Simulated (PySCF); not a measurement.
**BH₆NO₂Si (SMILES N[SiH2]B(O)O): density, localisation and related maps**

```json
{"atom": "N", "x (Å)": "1.7144", "y (Å)": "0.3078", "z (Å)": "-0.7386"}
{"atom": "Si", "x (Å)": "0.7477", "y (Å)": "-0.1762", "z (Å)": "0.6217"}
{"atom": "B", "x (Å)": "-1.1427", "y (Å)": "-0.1252", "z (Å)": "0.0630"}
{"atom": "O", "x (Å)": "-1.7416", "y (Å)": "-1.2741", "z (Å)": "-0.3223"}
{"atom": "O", "x (Å)": "-1.9322", "y (Å)": "0.9903", "z (Å)": "0.0361"}
{"atom": "H", "x (Å)": "1.5302", "y (Å)": "-0.1277", "z (Å)": "-1.6290"}
{"atom": "H", "x (Å)": "2.7120", "y (Å)": "0.3793", "z (Å)": "-0.6105"}
{"atom": "H", "x (Å)": "1.1882", "y (Å)": "-1.4565", "z (Å)": "1.2157"}
{"atom": "H", "x (Å)": "1.1201", "y (Å)": "0.8466", "z (Å)": "1.6241"}
{"atom": "H", "x (Å)": "-2.6627", "y (Å)": "-1.1787", "z (Å)": "-0.5773"}
{"atom": "H", "x (Å)": "-1.5279", "y (Å)": "1.8171", "z (Å)": "0.2911"}
```

Geometry: GFN2-xTB.

All numbers below come from PBE0/pcSseg-1, SCF density, gas phase, non-relativistic (PySCF 2.14.0).

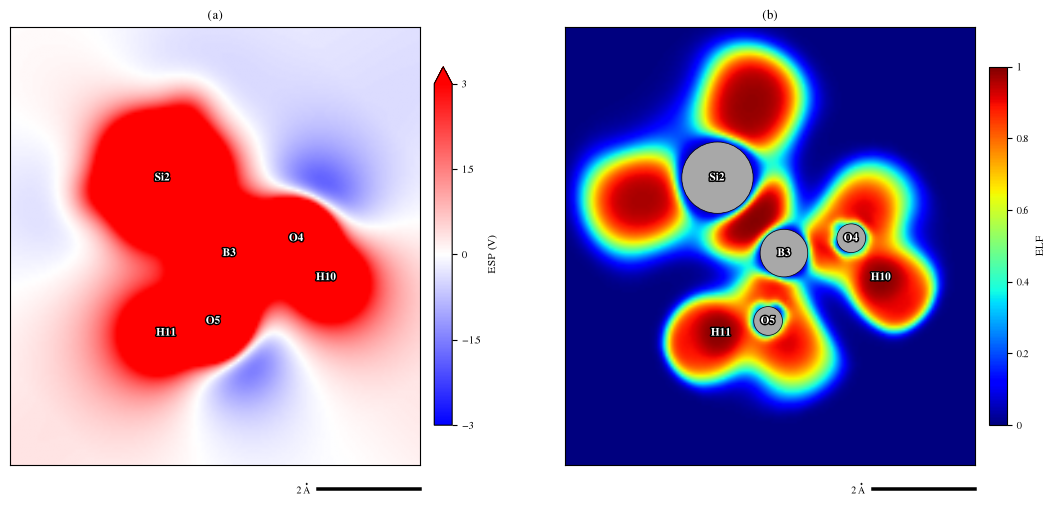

Figure 1. (a) molecular electrostatic potential; (b) electron localisation function on the plane of atoms B3, O4 and H10. Grey discs cover the atomic cores in the ELF map.

**Describe what can be read from this map.**

- The plane passes through Si, B, O and H nuclei.
- B–O (1.35 Å): the ELF peaks at about 0.90 between the atoms (a polar covalent bond).
- Si–B (1.97 Å): the ELF peaks at about 1 between the atoms, as expected for localised, covalent bonding.
- O–H (0.96 Å): the ELF climbs to about 1 towards the hydrogen, as it does in any bond to H (an ordinary covalent bond to hydrogen).
- The ELF also peaks beside O5 and O4, away from the bonds: lone-pair regions.
- In this plane, outside the dense part of the molecule, the potential is most negative (−1.8 V) near O4.

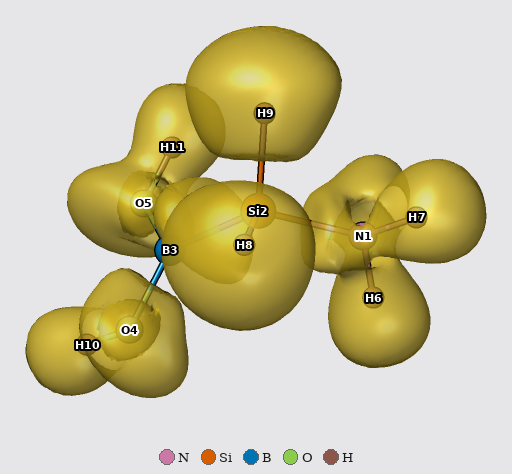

Figure 2. Isosurface of the electron localisation function at 0.75 (yellow), seen at a tilt. Only the valence region is drawn (cores and ρ < 0.01 e/Å³ removed).

**Where are the electrons localised?**

The surface consists of one region between bonded B–Si atoms (shared pairs), two regions around hydrogen nuclei, one joined region spread over several atoms (H, N), in which their bonds and any lone pairs are merged and two joined regions spread over several atoms (H, O), in which their bonds and any lone pairs are merged.


 Si–N (1.74 Å): the ELF peaks at about 0.90 between the atoms, as expected for a shared but strongly polarised pair.

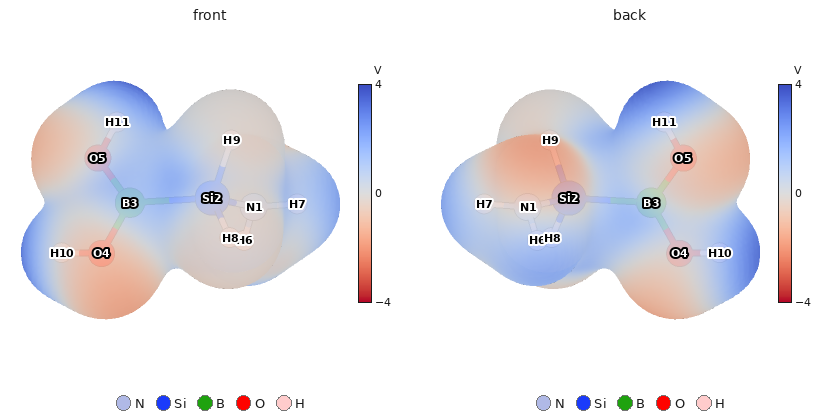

Figure 3. The molecular electrostatic potential painted on the density surface at 0.004 e/bohr³, seen from the front and from behind; red is negative and blue positive.

**Where is the surface potential most negative and most positive?**

The most negative region (about −1.7 V, or −39 kcal/mol for a unit charge) lies over N1, the most positive (about +3.3 V, or +76 kcal/mol for a unit charge) over H11. N1 is a likely acceptor of a hydrogen bond.

**How polar is the molecule by this calculation?**

Its dipole moment is 1.07 D.

Cost: the PBE0/pcSseg-1 NMR shielding run behind this (11 atoms in its input) took 23 s of wall time on one thread of Arm Neoverse N1, with a peak memory of 0.56 GiB. The host was shared with other jobs.
